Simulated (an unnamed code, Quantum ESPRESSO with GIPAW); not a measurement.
# What ¹⁷O NMR sees of each atom in Sr₇Al₈Si₃O₂₅ glass

The model of aluminosilicate glass has 43 atoms (Sr₇Al₈Si₃O₂₅). It was melted and quenched by classical molecular dynamics and then relaxed with PBE. Each point is one O atom, with its shielding from a GIPAW calculation (PBE, Quantum ESPRESSO) and its coupling from the field gradient by the unnamed code.

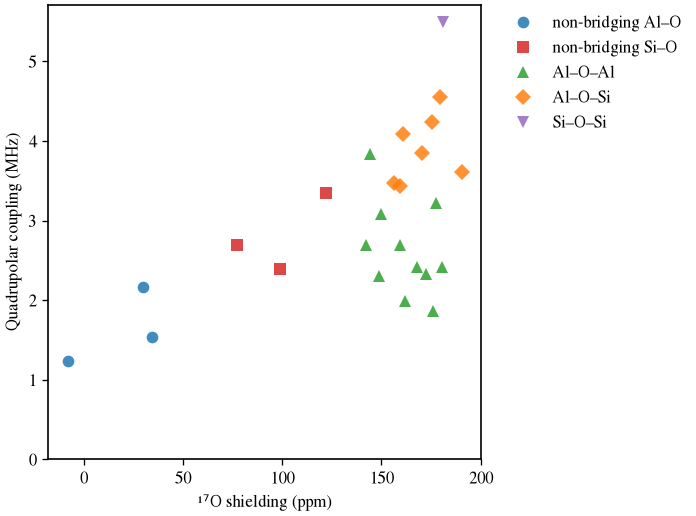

Oxygens bound to one Al and not bridging average 19.0 ppm and oxygens in Al–O–Si bridges 170.3 ppm. The two don't overlap on this axis. The coupling parts them too: 3.9 MHz on average for the second, 1.6 MHz for the first. Computed so, ¹⁷O couplings come out about 10 to 20 % above those measured in silica. With so few atoms and so fast a quench the model tells how the surroundings show in the spectrum, not how common each is in a real glass.

Measured cost of this study's runs, whether or not they are used above (PBE, Sr7Al8Si3O25, 43 atoms), on shared hosts:

| program | run | k-mesh | cutoff | hardware | wall time |
| --- | --- | --- | --- | --- | --- |
| unnamed code | cell relaxation | 2×2×2 | 420 eV | 4 threads of Arm Neoverse V2 | 3.3 min |
| unnamed code | SCF and fields at the nuclei | 2×2×2 | 420 eV | 4 threads of Arm Neoverse V2 | 30 s |

Each time is that of one step. Some steps read the files of earlier runs, which need not all be listed here.

[This study's Quantum ESPRESSO runs used a patched development version (8.0dev).]
